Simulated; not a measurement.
**Molecular dynamics, with input and output: SiAsH₆Br (part 1 of 3)**

- system: SiAsH₆Br
- method: RKS PBE/def2-mTZVP

It belongs to a series of runs on one base structure; here: dynamics from the highest image of the converged band. Figures and captions count atoms from 1; the log counts them from 0 in places.

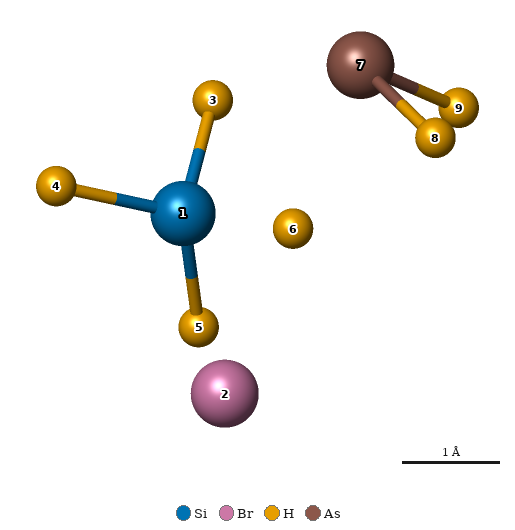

The structure as given in the input (ball-and-stick view, seen at a tilt; atoms are numbered from 1 in the order of the input).

## Input file
```yaml
crystal:
  periodic: [false, false, false]
  atoms:
    - { symbol: Si, position_ang: [-0.98824, 0.479981, -0.289423] }
    - { symbol: Br, position_ang: [-1.13093, -1.601422, 1.504158] }
    - { symbol: H, position_ang: [-0.361238, 1.396003, -1.311135] }
    - { symbol: H, position_ang: [-1.572765, 1.352023, 0.757951] }
    - { symbol: H, position_ang: [-1.86404, -0.402307, -1.09917] }
    - { symbol: H, position_ang: [0.201617, -0.532327, 0.563508] }
    - { symbol: As, position_ang: [1.700499, 0.432809, 0.141039] }
    - { symbol: H, position_ang: [2.184679, -0.804155, 0.926506] }
    - { symbol: H, position_ang: [1.830419, -0.320706, -1.193434] }
basis:
  gaussian: { orbitals: def2-mTZVP }
hamiltonian:
  xc: pbe
md:
  timestep: 0.5
  n_steps: 200
  ensemble: nve
  temperature: 300.0
  initial_velocities: maxwell_boltzmann
  seed: 7194
```

Command:
```bash
dft run input.yaml --threads 2 --pin off --max-ram 3072MiB --backend cpu --events-out ev --progress --plain --runs-dir out
```

## Log
```
Engine: dft, aarch64-unknown-linux-gnu
Functional definition: PBE
  parameter kappa = 0.804
  parameter beta = 0.06672455060314922
  exchange = pbe_x(kappa = kappa, mu = beta*pi^2/3)
  correlation = pbe_c(beta = beta)
1202 factors; their error is unknown
mean field evaluation 1: about -138835.8920 eV, gradient 2.3e1 eV
mean field evaluation 2: about -138834.2019 eV, gradient 3.3e1 eV
mean field evaluation 4: about -138837.0859 eV, gradient 2.1e0 eV
mean field evaluation 8: about -138837.0951 eV, gradient 5.3e-2 eV
mean field evaluation 16: about -138837.0606 eV, gradient 8.0e-5 eV
mean field -138837.06059093 eV, -5102.1678695768 hartree, gradient 1.6e-5 eV, S^2 0.000000; 0 other end points of the search recorded, 0 dependent functions left out
the calculation of the forces begins
reference -138837.06063240 eV, -5102.1678711011 hartree; 44, 44 occupied and 68, 68 virtual orbitals, 1202 factors
md step     0: t =     0.00 fs  T =   300.0 K  F+E_penalty+E_count = -138837.06059093 eV  E_kin = 0.271446 eV  conserved = -138836.78914493 eV  (27 SCF iters)
these checks for a lower state are left out or cut short: starts, cluster_reference, orbital_swaps, neighbouring_geometries, increment
1202 factors; their error is unknown
mean field -138837.05866991 eV, -5102.1677989807 hartree, gradient 1.4e-5 eV, S^2 0.000000; 0 other end points of the search recorded, 0 dependent functions left out
the calculation of the forces begins
reference -138837.05871145 eV, -5102.1678005075 hartree; 44, 44 occupied and 68, 68 virtual orbitals, 1202 factors
md step     1: t =     0.50 fs  T =   297.9 K  F+E_penalty+E_count = -138837.05866991 eV  E_kin = 0.269540 eV  conserved = -138836.78913035 eV  (30 SCF iters)
[... from here on the SCF iterations and repeated set-up lines of each step are left out, up to the last step ...]
md step     2: t =     1.00 fs  T =   291.8 K  F+E_penalty+E_count = -138837.05312905 eV  E_kin = 0.264031 eV  conserved = -138836.78909843 eV  (30 SCF iters)
md step     3: t =     1.50 fs  T =   282.3 K  F+E_penalty+E_count = -138837.04445284 eV  E_kin = 0.255398 eV  conserved = -138836.78905435 eV  (30 SCF iters)
md step     4: t =     2.00 fs  T =   270.0 K  F+E_penalty+E_count = -138837.03332592 eV  E_kin = 0.244322 eV  conserved = -138836.78900377 eV  (30 SCF iters)
md step     5: t =     2.50 fs  T =   256.0 K  F+E_penalty+E_count = -138837.02054189 eV  E_kin = 0.231589 eV  conserved = -138836.78895246 eV  (30 SCF iters)
md step     6: t =     3.00 fs  T =   240.9 K  F+E_penalty+E_count = -138837.00691095 eV  E_kin = 0.218005 eV  conserved = -138836.78890551 eV  (30 SCF iters)
md step     7: t =     3.50 fs  T =   225.8 K  F+E_penalty+E_count = -138836.99317800 eV  E_kin = 0.204311 eV  conserved = -138836.78886694 eV  (30 SCF iters)
md step     8: t =     4.00 fs  T =   211.2 K  F+E_penalty+E_count = -138836.97995795 eV  E_kin = 0.191119 eV  conserved = -138836.78883926 eV  (30 SCF iters)
md step     9: t =     4.50 fs  T =   197.7 K  F+E_penalty+E_count = -138836.96769290 eV  E_kin = 0.178869 eV  conserved = -138836.78882395 eV  (31 SCF iters)
md step    10: t =     5.00 fs  T =   185.5 K  F+E_penalty+E_count = -138836.95663109 eV  E_kin = 0.167811 eV  conserved = -138836.78882048 eV  (30 SCF iters)
md step    11: t =     5.50 fs  T =   174.6 K  F+E_penalty+E_count = -138836.94683115 eV  E_kin = 0.158004 eV  conserved = -138836.78882744 eV  (31 SCF iters)
md step    12: t =     6.00 fs  T =   165.1 K  F+E_penalty+E_count = -138836.93818741 eV  E_kin = 0.149346 eV  conserved = -138836.78884185 eV  (31 SCF iters)
md step    13: t =     6.50 fs  T =   156.5 K  F+E_penalty+E_count = -138836.93047749 eV  E_kin = 0.141618 eV  conserved = -138836.78885975 eV  (31 SCF iters)
md step    14: t =     7.00 fs  T =   148.7 K  F+E_penalty+E_count = -138836.92342663 eV  E_kin = 0.134550 eV  conserved = -138836.78887632 eV  (31 SCF iters)
md step    15: t =     7.50 fs  T =   141.4 K  F+E_penalty+E_count = -138836.91678354 eV  E_kin = 0.127897 eV  conserved = -138836.78888682 eV  (32 SCF iters)
md step    16: t =     8.00 fs  T =   134.3 K  F+E_penalty+E_count = -138836.91039640 eV  E_kin = 0.121509 eV  conserved = -138836.78888708 eV  (31 SCF iters)
md step    17: t =     8.50 fs  T =   127.5 K  F+E_penalty+E_count = -138836.90427615 eV  E_kin = 0.115401 eV  conserved = -138836.78887482 eV  (28 SCF iters)
md step    18: t =     9.00 fs  T =   121.3 K  F+E_penalty+E_count = -138836.89863048 eV  E_kin = 0.109780 eV  conserved = -138836.78885049 eV  (32 SCF iters)
md step    19: t =     9.50 fs  T =   116.1 K  F+E_penalty+E_count = -138836.89385451 eV  E_kin = 0.105037 eV  conserved = -138836.78881766 eV  (32 SCF iters)
md step    20: t =    10.00 fs  T =   112.4 K  F+E_penalty+E_count = -138836.89047186 eV  E_kin = 0.101689 eV  conserved = -138836.78878307 eV  (32 SCF iters)
md step    21: t =    10.50 fs  T =   110.8 K  F+E_penalty+E_count = -138836.88903003 eV  E_kin = 0.100275 eV  conserved = -138836.78875474 eV  (32 SCF iters)
md step    22: t =    11.00 fs  T =   111.9 K  F+E_penalty+E_count = -138836.88997261 eV  E_kin = 0.101232 eV  conserved = -138836.78874065 eV  (32 SCF iters)
md step    23: t =    11.50 fs  T =   115.8 K  F+E_penalty+E_count = -138836.89351716 eV  E_kin = 0.104771 eV  conserved = -138836.78874598 eV  (32 SCF iters)
md step    24: t =    12.00 fs  T =   122.5 K  F+E_penalty+E_count = -138836.89957492 eV  E_kin = 0.110803 eV  conserved = -138836.78877172 eV  (31 SCF iters)
md step    25: t =    12.50 fs  T =   131.4 K  F+E_penalty+E_count = -138836.90773588 eV  E_kin = 0.118922 eV  conserved = -138836.78881434 eV  (30 SCF iters)
md step    26: t =    13.00 fs  T =   142.0 K  F+E_penalty+E_count = -138836.91732467 eV  E_kin = 0.128458 eV  conserved = -138836.78886628 eV  (31 SCF iters)
md step    27: t =    13.50 fs  T =   153.2 K  F+E_penalty+E_count = -138836.92751436 eV  E_kin = 0.138595 eV  conserved = -138836.78891892 eV  (31 SCF iters)
md step    28: t =    14.00 fs  T =   164.1 K  F+E_penalty+E_count = -138836.93746461 eV  E_kin = 0.148501 eV  conserved = -138836.78896383 eV  (32 SCF iters)
md step    29: t =    14.50 fs  T =   174.0 K  F+E_penalty+E_count = -138836.94645407 eV  E_kin = 0.157459 eV  conserved = -138836.78899477 eV  (31 SCF iters)
md step    30: t =    15.00 fs  T =   182.3 K  F+E_penalty+E_count = -138836.95397847 eV  E_kin = 0.164970 eV  conserved = -138836.78900874 eV  (32 SCF iters)
md step    31: t =    15.50 fs  T =   188.8 K  F+E_penalty+E_count = -138836.95980061 eV  E_kin = 0.170795 eV  conserved = -138836.78900585 eV  (32 SCF iters)
md step    32: t =    16.00 fs  T =   193.4 K  F+E_penalty+E_count = -138836.96395151 eV  E_kin = 0.174963 eV  conserved = -138836.78898861 eV  (31 SCF iters)
md step    33: t =    16.50 fs  T =   196.4 K  F+E_penalty+E_count = -138836.96669226 eV  E_kin = 0.177731 eV  conserved = -138836.78896123 eV  (31 SCF iters)
md step    34: t =    17.00 fs  T =   198.4 K  F+E_penalty+E_count = -138836.96844955 eV  E_kin = 0.179521 eV  conserved = -138836.78892864 eV  (31 SCF iters)
md step    35: t =    17.50 fs  T =   199.9 K  F+E_penalty+E_count = -138836.96973909 eV  E_kin = 0.180844 eV  conserved = -138836.78889528 eV  (28 SCF iters)
md step    36: t =    18.00 fs  T =   201.4 K  F+E_penalty+E_count = -138836.97109067 eV  E_kin = 0.182225 eV  conserved = -138836.78886543 eV  (31 SCF iters)
md step    37: t =    18.50 fs  T =   203.5 K  F+E_penalty+E_count = -138836.97298121 eV  E_kin = 0.184139 eV  conserved = -138836.78884222 eV  (30 SCF iters)
md step    38: t =    19.00 fs  T =   206.6 K  F+E_penalty+E_count = -138836.97578351 eV  E_kin = 0.186956 eV  conserved = -138836.78882771 eV  (31 SCF iters)
md step    39: t =    19.50 fs  T =   211.0 K  F+E_penalty+E_count = -138836.97973299 eV  E_kin = 0.190910 eV  conserved = -138836.78882277 eV  (30 SCF iters)
md step    40: t =    20.00 fs  T =   216.7 K  F+E_penalty+E_count = -138836.98491369 eV  E_kin = 0.196087 eV  conserved = -138836.78882705 eV  (30 SCF iters)
md step    41: t =    20.50 fs  T =   223.7 K  F+E_penalty+E_count = -138836.99126359 eV  E_kin = 0.202425 eV  conserved = -138836.78883901 eV  (30 SCF iters)
md step    42: t =    21.00 fs  T =   231.8 K  F+E_penalty+E_count = -138836.99859878 eV  E_kin = 0.209742 eV  conserved = -138836.78885632 eV  (30 SCF iters)
md step    43: t =    21.50 fs  T =   240.7 K  F+E_penalty+E_count = -138837.00665365 eV  E_kin = 0.217778 eV  conserved = -138836.78887568 eV  (30 SCF iters)
md step    44: t =    22.00 fs  T =   250.0 K  F+E_penalty+E_count = -138837.01513538 eV  E_kin = 0.226242 eV  conserved = -138836.78889337 eV  (30 SCF iters)
md step    45: t =    22.50 fs  T =   259.6 K  F+E_penalty+E_count = -138837.02378567 eV  E_kin = 0.234881 eV  conserved = -138836.78890480 eV  (31 SCF iters)
md step    46: t =    23.00 fs  T =   269.2 K  F+E_penalty+E_count = -138837.03244561 eV  E_kin = 0.243539 eV  conserved = -138836.78890685 eV  (31 SCF iters)
md step    47: t =    23.50 fs  T =   278.7 K  F+E_penalty+E_count = -138837.04110757 eV  E_kin = 0.252210 eV  conserved = -138836.78889737 eV  (30 SCF iters)
md step    48: t =    24.00 fs  T =   288.5 K  F+E_penalty+E_count = -138837.04994666 eV  E_kin = 0.261070 eV  conserved = -138836.78887672 eV  (30 SCF iters)
md step    49: t =    24.50 fs  T =   298.9 K  F+E_penalty+E_count = -138837.05931686 eV  E_kin = 0.270470 eV  conserved = -138836.78884707 eV  (30 SCF iters)
md step    50: t =    25.00 fs  T =   310.4 K  F+E_penalty+E_count = -138837.06971034 eV  E_kin = 0.280897 eV  conserved = -138836.78881363 eV  (30 SCF iters)
md step    51: t =    25.50 fs  T =   323.7 K  F+E_penalty+E_count = -138837.08167782 eV  E_kin = 0.292895 eV  conserved = -138836.78878261 eV  (31 SCF iters)
md step    52: t =    26.00 fs  T =   339.3 K  F+E_penalty+E_count = -138837.09572828 eV  E_kin = 0.306968 eV  conserved = -138836.78876052 eV  (31 SCF iters)
md step    53: t =    26.50 fs  T =   357.5 K  F+E_penalty+E_count = -138837.11222725 eV  E_kin = 0.323475 eV  conserved = -138836.78875238 eV  (31 SCF iters)
md step    54: t =    27.00 fs  T =   378.6 K  F+E_penalty+E_count = -138837.13131918 eV  E_kin = 0.342559 eV  conserved = -138836.78876017 eV  (29 SCF iters)
md step    55: t =    27.50 fs  T =   402.4 K  F+E_penalty+E_count = -138837.15289328 eV  E_kin = 0.364110 eV  conserved = -138836.78878297 eV  (30 SCF iters)
md step    56: t =    28.00 fs  T =   428.6 K  F+E_penalty+E_count = -138837.17659762 eV  E_kin = 0.387780 eV  conserved = -138836.78881724 eV  (30 SCF iters)
md step    57: t =    28.50 fs  T =   456.5 K  F+E_penalty+E_count = -138837.20189482 eV  E_kin = 0.413037 eV  conserved = -138836.78885792 eV  (30 SCF iters)
md step    58: t =    29.00 fs  T =   485.4 K  F+E_penalty+E_count = -138837.22814197 eV  E_kin = 0.439242 eV  conserved = -138836.78889978 eV  (30 SCF iters)
md step    59: t =    29.50 fs  T =   514.7 K  F+E_penalty+E_count = -138837.25467460 eV  E_kin = 0.465736 eV  conserved = -138836.78893818 eV  (30 SCF iters)
md step    60: t =    30.00 fs  T =   543.7 K  F+E_penalty+E_count = -138837.28088014 eV  E_kin = 0.491910 eV  conserved = -138836.78896996 eV  (29 SCF iters)
md step    61: t =    30.50 fs  T =   571.7 K  F+E_penalty+E_count = -138837.30625128 eV  E_kin = 0.517258 eV  conserved = -138836.78899315 eV  (31 SCF iters)
md step    62: t =    31.00 fs  T =   598.4 K  F+E_penalty+E_count = -138837.33041914 eV  E_kin = 0.541412 eV  conserved = -138836.78900727 eV  (30 SCF iters)
md step    63: t =    31.50 fs  T =   623.5 K  F+E_penalty+E_count = -138837.35316648 eV  E_kin = 0.564154 eV  conserved = -138836.78901235 eV  (30 SCF iters)
md step    64: t =    32.00 fs  T =   647.0 K  F+E_penalty+E_count = -138837.37442654 eV  E_kin = 0.585417 eV  conserved = -138836.78900927 eV  (30 SCF iters)
md step    65: t =    32.50 fs  T =   668.9 K  F+E_penalty+E_count = -138837.39426820 eV  E_kin = 0.605269 eV  conserved = -138836.78899963 eV  (30 SCF iters)
md step    66: t =    33.00 fs  T =   689.5 K  F+E_penalty+E_count = -138837.41287003 eV  E_kin = 0.623884 eV  conserved = -138836.78898561 eV  (30 SCF iters)
md step    67: t =    33.50 fs  T =   709.0 K  F+E_penalty+E_count = -138837.43048465 eV  E_kin = 0.641515 eV  conserved = -138836.78896982 eV  (31 SCF iters)
md step    68: t =    34.00 fs  T =   727.7 K  F+E_penalty+E_count = -138837.44739589 eV  E_kin = 0.658441 eV  conserved = -138836.78895491 eV  (30 SCF iters)
md step    69: t =    34.50 fs  T =   745.9 K  F+E_penalty+E_count = -138837.46387378 eV  E_kin = 0.674930 eV  conserved = -138836.78894385 eV  (30 SCF iters)
md step    70: t =    35.00 fs  T =   763.9 K  F+E_penalty+E_count = -138837.48013120 eV  E_kin = 0.691193 eV  conserved = -138836.78893858 eV  (30 SCF iters)
md step    71: t =    35.50 fs  T =   781.8 K  F+E_penalty+E_count = -138837.49629186 eV  E_kin = 0.707352 eV  conserved = -138836.78893998 eV  (30 SCF iters)
md step    72: t =    36.00 fs  T =   799.5 K  F+E_penalty+E_count = -138837.51237424 eV  E_kin = 0.723427 eV  conserved = -138836.78894772 eV  (30 SCF iters)
md step    73: t =    36.50 fs  T =   817.1 K  F+E_penalty+E_count = -138837.52829544 eV  E_kin = 0.739335 eV  conserved = -138836.78896036 eV  (30 SCF iters)
md step    74: t =    37.00 fs  T =   834.3 K  F+E_penalty+E_count = -138837.54389580 eV  E_kin = 0.754921 eV  conserved = -138836.78897481 eV  (28 SCF iters)
md step    75: t =    37.50 fs  T =   851.0 K  F+E_penalty+E_count = -138837.55898441 eV  E_kin = 0.769997 eV  conserved = -138836.78898721 eV  (29 SCF iters)
md step    76: t =    38.00 fs  T =   866.9 K  F+E_penalty+E_count = -138837.57339843 eV  E_kin = 0.784405 eV  conserved = -138836.78899331 eV  (29 SCF iters)
md step    77: t =    38.50 fs  T =   882.0 K  F+E_penalty+E_count = -138837.58706704 eV  E_kin = 0.798077 eV  conserved = -138836.78898964 eV  (29 SCF iters)
md step    78: t =    39.00 fs  T =   896.4 K  F+E_penalty+E_count = -138837.60006497 eV  E_kin = 0.811091 eV  conserved = -138836.78897404 eV  (29 SCF iters)
md step    79: t =    39.50 fs  T =   910.3 K  F+E_penalty+E_count = -138837.61264221 eV  E_kin = 0.823695 eV  conserved = -138836.78894684 eV  (29 SCF iters)
md step    80: t =    40.00 fs  T =   924.3 K  F+E_penalty+E_count = -138837.62521670 eV  E_kin = 0.836306 eV  conserved = -138836.78891108 eV  (29 SCF iters)
md step    81: t =    40.50 fs  T =   938.8 K  F+E_penalty+E_count = -138837.63832551 eV  E_kin = 0.849454 eV  conserved = -138836.78887188 eV  (29 SCF iters)
md step    82: t =    41.00 fs  T =   954.6 K  F+E_penalty+E_count = -138837.65254232 eV  E_kin = 0.863706 eV  conserved = -138836.78883678 eV  (29 SCF iters)
md step    83: t =    41.50 fs  T =   972.1 K  F+E_penalty+E_count = -138837.66837204 eV  E_kin = 0.879560 eV  conserved = -138836.78881197 eV  (29 SCF iters)
md step    84: t =    42.00 fs  T =   991.7 K  F+E_penalty+E_count = -138837.68615354 eV  E_kin = 0.897351 eV  conserved = -138836.78880235 eV  (29 SCF iters)
md step    85: t =    42.50 fs  T =  1013.7 K  F+E_penalty+E_count = -138837.70598947 eV  E_kin = 0.917180 eV  conserved = -138836.78880953 eV  (29 SCF iters)
md step    86: t =    43.00 fs  T =  1037.7 K  F+E_penalty+E_count = -138837.72772455 eV  E_kin = 0.938893 eV  conserved = -138836.78883192 eV  (29 SCF iters)
md step    87: t =    43.50 fs  T =  1063.3 K  F+E_penalty+E_count = -138837.75097379 eV  E_kin = 0.962108 eV  conserved = -138836.78886537 eV  (29 SCF iters)
md step    88: t =    44.00 fs  T =  1090.0 K  F+E_penalty+E_count = -138837.77518985 eV  E_kin = 0.986286 eV  conserved = -138836.78890434 eV  (28 SCF iters)
md step    89: t =    44.50 fs  T =  1117.1 K  F+E_penalty+E_count = -138837.79975198 eV  E_kin = 1.010809 eV  conserved = -138836.78894293 eV  (28 SCF iters)
md step    90: t =    45.00 fs  T =  1144.0 K  F+E_penalty+E_count = -138837.82405893 eV  E_kin = 1.035083 eV  conserved = -138836.78897606 eV  (28 SCF iters)
md step    91: t =    45.50 fs  T =  1170.0 K  F+E_penalty+E_count = -138837.84760805 eV  E_kin = 1.058608 eV  conserved = -138836.78900016 eV  (29 SCF iters)
md step    92: t =    46.00 fs  T =  1194.8 K  F+E_penalty+E_count = -138837.87004802 eV  E_kin = 1.081034 eV  conserved = -138836.78901405 eV  (28 SCF iters)
md step    93: t =    46.50 fs  T =  1218.1 K  F+E_penalty+E_count = -138837.89119837 eV  E_kin = 1.102180 eV  conserved = -138836.78901835 eV  (28 SCF iters)
md step    94: t =    47.00 fs  T =  1240.1 K  F+E_penalty+E_count = -138837.91103954 eV  E_kin = 1.122025 eV  conserved = -138836.78901480 eV  (26 SCF iters)
md step    95: t =    47.50 fs  T =  1260.7 K  F+E_penalty+E_count = -138837.92968191 eV  E_kin = 1.140676 eV  conserved = -138836.78900613 eV  (28 SCF iters)
md step    96: t =    48.00 fs  T =  1280.2 K  F+E_penalty+E_count = -138837.94732075 eV  E_kin = 1.158326 eV  conserved = -138836.78899519 eV  (28 SCF iters)
md step    97: t =    48.50 fs  T =  1298.8 K  F+E_penalty+E_count = -138837.96418544 eV  E_kin = 1.175201 eV  conserved = -138836.78898492 eV  (28 SCF iters)
md step    98: t =    49.00 fs  T =  1316.8 K  F+E_penalty+E_count = -138837.98048823 eV  E_kin = 1.191510 eV  conserved = -138836.78897839 eV  (28 SCF iters)
md step    99: t =    49.50 fs  T =  1334.4 K  F+E_penalty+E_count = -138837.99637709 eV  E_kin = 1.207400 eV  conserved = -138836.78897750 eV  (28 SCF iters)
md step   100: t =    50.00 fs  T =  1351.6 K  F+E_penalty+E_count = -138838.01190177 eV  E_kin = 1.222918 eV  conserved = -138836.78898333 eV  (27 SCF iters)
md step   101: t =    50.50 fs  T =  1368.2 K  F+E_penalty+E_count = -138838.02699574 eV  E_kin = 1.238000 eV  conserved = -138836.78899577 eV  (27 SCF iters)
md step   102: t =    51.00 fs  T =  1384.2 K  F+E_penalty+E_count = -138838.04147758 eV  E_kin = 1.252464 eV  conserved = -138836.78901353 eV  (27 SCF iters)
md step   103: t =    51.50 fs  T =  1399.2 K  F+E_penalty+E_count = -138838.05507158 eV  E_kin = 1.266037 eV  conserved = -138836.78903409 eV  (28 SCF iters)
md step   104: t =    52.00 fs  T =  1412.9 K  F+E_penalty+E_count = -138838.06744608 eV  E_kin = 1.278392 eV  conserved = -138836.78905427 eV  (28 SCF iters)
md step   105: t =    52.50 fs  T =  1424.8 K  F+E_penalty+E_count = -138838.07826489 eV  E_kin = 1.289194 eV  conserved = -138836.78907042 eV  (28 SCF iters)
md step   106: t =    53.00 fs  T =  1434.7 K  F+E_penalty+E_count = -138838.08724687 eV  E_kin = 1.298168 eV  conserved = -138836.78907881 eV  (28 SCF iters)
```

The PBE/def2-mTZVP dynamics run behind this (9 atoms in its input) took 5.9 min (wall time) on 2 threads of Arm Neoverse V2, with a peak memory of 0.15 GiB. The host was shared, so the time is rough. The program was a development build.
